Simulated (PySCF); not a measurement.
```xyz
16
charge 0, multiplicity 1
C    -1.1486   -1.5797    0.7726
O    -1.1462   -0.1767    0.9085
C    -0.0304    0.4586    0.3563
C    -0.1706    1.9480    0.6500
O     0.0302    0.2416   -1.0399
C     1.1956   -0.3807   -1.5195
H    -1.1741   -1.8764   -0.2801
H    -2.0497   -1.9310    1.2705
H    -0.2662   -2.0220    1.2538
H     0.8935    0.0582    0.8224
H    -1.0615    2.3164    0.1520
H     0.6995    2.4813    0.2779
H    -0.2679    2.0982    1.7203
H     1.3644   -1.3571   -1.0503
H     2.0798    0.2474   -1.3579
H     1.0446   -0.5172   -2.5889
```

Geometry: an image of a reaction path computed with GFN2-xTB, not a minimum.

What structure does this define?

It has 16 atoms: 4 carbon, 10 hydrogen and 2 oxygen (C₄H₁₀O₂). As SMILES it reads `COC(C)OC`. It has no ring. Among its groups: ether. Coordination: 4 C tetrahedral; 2 O bent.

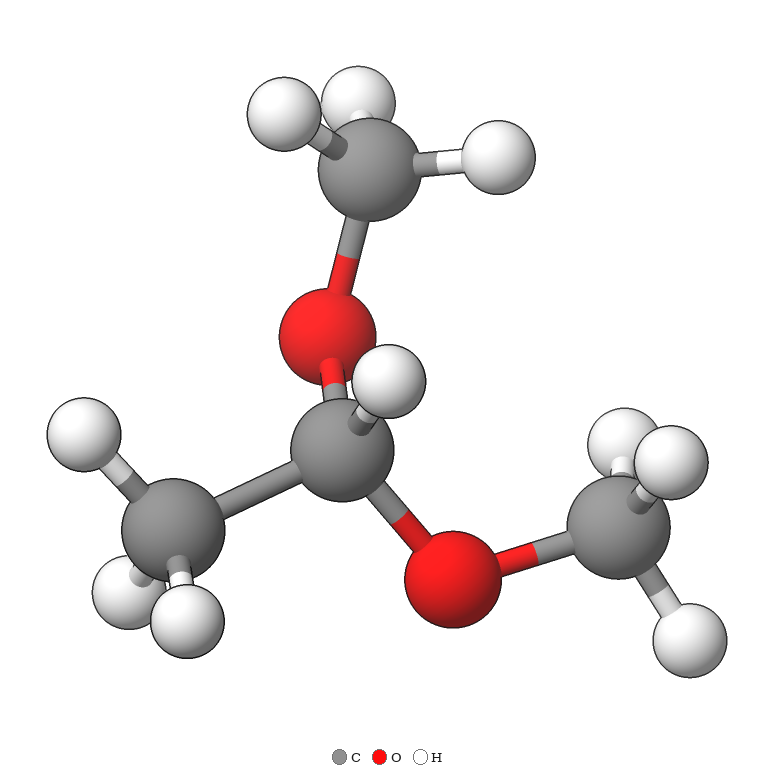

Timing: the PBE0/pcSseg-1 NMR shielding run behind this (16 atoms in its input) took 13 s of wall time on one thread of Arm Neoverse V2, with a peak memory of 0.74 GiB. The host was shared with other jobs.
